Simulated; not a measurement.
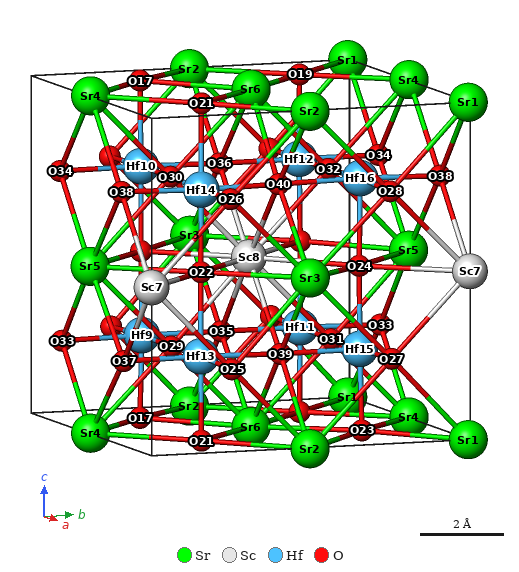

A defect cell of composition Sr₆Sc₂Hf₈O₂₄, before the relaxation. A ball-and-stick model of the cell of the calculation, seen slightly off an axis.

All numbers below come from DFT, PBEsol, PAW, plane waves.

Input file:
```yaml
crystal:
  lattice:
    - [8.211132, 0.000000, 0.000000]
    - [0.000000, 8.211132, 0.000000]
    - [0.000000, 0.000000, 8.211132]
  atoms:
    - { symbol: Sr, position: [0.998725, 0.994836, 0.999940] }
    - { symbol: Sr, position: [0.999200, 0.497602, 0.996957] }
    - { symbol: Sr, position: [0.995539, 0.499793, 0.502584] }
    - { symbol: Sr, position: [0.499474, 0.997838, 0.003716] }
    - { symbol: Sr, position: [0.500743, 0.995863, 0.498418] }
    - { symbol: Sr, position: [0.499257, 0.501886, 0.999203] }
    - { symbol: Sc, position: [0.994859, 0.001582, 0.498099] }
    - { symbol: Sc, position: [0.501164, 0.494072, 0.502199] }
    - { symbol: Hf, position: [0.252389, 0.252267, 0.250775] }
    - { symbol: Hf, position: [0.248939, 0.250619, 0.751425] }
    - { symbol: Hf, position: [0.249267, 0.750744, 0.249918] }
    - { symbol: Hf, position: [0.247772, 0.748030, 0.749381] }
    - { symbol: Hf, position: [0.753158, 0.247877, 0.251699] }
    - { symbol: Hf, position: [0.754109, 0.248822, 0.745955] }
    - { symbol: Hf, position: [0.750576, 0.748231, 0.249411] }
    - { symbol: Hf, position: [0.748641, 0.750133, 0.755335] }
    - { symbol: O, position: [0.245157, 0.248974, 0.004831] }
    - { symbol: O, position: [0.252433, 0.249540, 0.500153] }
    - { symbol: O, position: [0.248343, 0.748815, 0.999197] }
    - { symbol: O, position: [0.250853, 0.750133, 0.505840] }
    - { symbol: O, position: [0.748803, 0.251189, 0.001021] }
    - { symbol: O, position: [0.747422, 0.250003, 0.500189] }
    - { symbol: O, position: [0.748643, 0.755532, 0.007185] }
    - { symbol: O, position: [0.753208, 0.745273, 0.496173] }
    - { symbol: O, position: [0.000976, 0.250973, 0.244442] }
    - { symbol: O, position: [0.002045, 0.246289, 0.749012] }
    - { symbol: O, position: [0.002079, 0.752374, 0.251784] }
    - { symbol: O, position: [0.999366, 0.748825, 0.747986] }
    - { symbol: O, position: [0.502170, 0.249738, 0.248983] }
    - { symbol: O, position: [0.501376, 0.247647, 0.752270] }
    - { symbol: O, position: [0.501684, 0.751400, 0.246675] }
    - { symbol: O, position: [0.498416, 0.744886, 0.751163] }
    - { symbol: O, position: [0.254171, 0.000342, 0.246614] }
    - { symbol: O, position: [0.250563, 0.995543, 0.749354] }
    - { symbol: O, position: [0.254251, 0.499881, 0.250796] }
    - { symbol: O, position: [0.250275, 0.496100, 0.748113] }
    - { symbol: O, position: [0.749980, 0.006743, 0.248476] }
    - { symbol: O, position: [0.748283, 0.000212, 0.750382] }
    - { symbol: O, position: [0.746679, 0.500289, 0.246208] }
    - { symbol: O, position: [0.746439, 0.494223, 0.749363] }
  symmetry: { detect: false }
kpoints:
  mp_grid: { grid: [1, 1, 1], shift: [0.25, 0.25, 0.25] }
hamiltonian:
  xc: pbesol
scf:
  occupations: { method: fermi_dirac, width: 0.01 }
relax:
  f_tol: 0.03
  max_steps: 80
  escape_saddle: false
  adjacent_minimum: "off"
output:
  forces: true
  eigenvalues: true
  populations: true
```

Launched with:
```bash
dft run in.yaml --threads 7 --pin off --max-ram 13300MiB --runs-dir r --events-out ev --progress --plain
```

Question: What does the optimiser find from here?

Answer: The atom that moves furthest is Sc7 (0.77 Å along [−3 −1 2]). Largest moves by element: Sc 0.77 Å, O 0.75 Å, Sr 0.29 Å, Hf 0.14 Å. The lattice vectors keep their values. Among the contacts that change: Sc7–O18 2.936 → 4.084 Å, Sc7–O20 2.947 → 3.818 Å, Sc8–O39 2.913 → 3.755 Å, Sr2–O26 2.899 → 3.713 Å. Bond angles that change, for instance: O24–Sc7–O26 121.7° → 161.1°, Hf10–O26–Hf14 178.4° → 141.2°, Hf13–O22–Hf14 177.0° → 140.8°. The energy falls by 5.312 eV per cell of the calculation in 30 geometry steps. Largest force component: 1.7 eV/Å at the start, 0.027 eV/Å at the end. The forces were under the threshold at step 21, but the run went on from there. Cost: 3.7 min on 7 threads of Arm Neoverse-V2, peak memory 1.4 GiB.

Final geometry:

```
Sr Sc Hf O
1.0
     8.21113    0.00000    0.00000
     0.00000    8.21113    0.00000
     0.00000    0.00000    8.21113
Sr Sc Hf O
6 2 8 24
Direct
  0.00188 0.98199 0.03250
  0.00558 0.49448 0.01886
  0.00263 0.49574 0.51585
  0.49825 0.00257 0.99168
  0.49312 0.02171 0.47611
  0.49821 0.51053 0.00012
  0.92148 0.97492 0.55059
  0.46757 0.46910 0.57316
  0.24609 0.25118 0.24864
  0.23781 0.23817 0.74859
  0.25718 0.74595 0.25549
  0.25104 0.75043 0.74387
  0.74639 0.26093 0.25259
  0.75118 0.25242 0.74789
  0.75227 0.75006 0.25554
  0.75262 0.74650 0.75263
  0.21056 0.20982 0.99405
  0.29832 0.29510 0.49697
  0.27879 0.77667 0.99294
  0.27086 0.67280 0.49755
  0.77839 0.21208 0.99629
  0.68436 0.31677 0.49955
  0.73891 0.79881 0.00029
  0.79454 0.72691 0.49949
  0.99816 0.29806 0.27102
  0.99604 0.20237 0.67389
  0.00684 0.72929 0.21710
  0.00509 0.80256 0.75334
  0.50018 0.21423 0.21182
  0.49362 0.29636 0.76951
  0.50713 0.79697 0.25894
  0.50466 0.66789 0.73225
  0.22483 0.99979 0.28214
  0.30761 0.99580 0.71663
  0.27441 0.49772 0.19707
  0.20483 0.49278 0.77060
  0.79347 0.01313 0.32026
  0.70745 0.99815 0.70319
  0.73061 0.50655 0.20096
  0.80447 0.49784 0.78124
```

After the run, drawn alike:

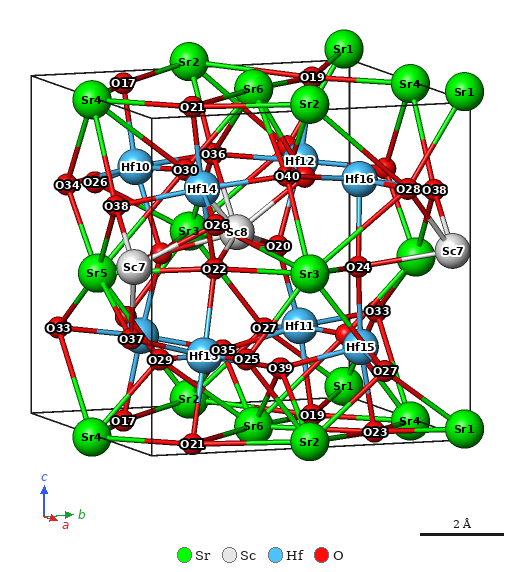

Limits of the set-up: the periodic images lie only 8.2 Å apart, so the values are limited by the cell's size.
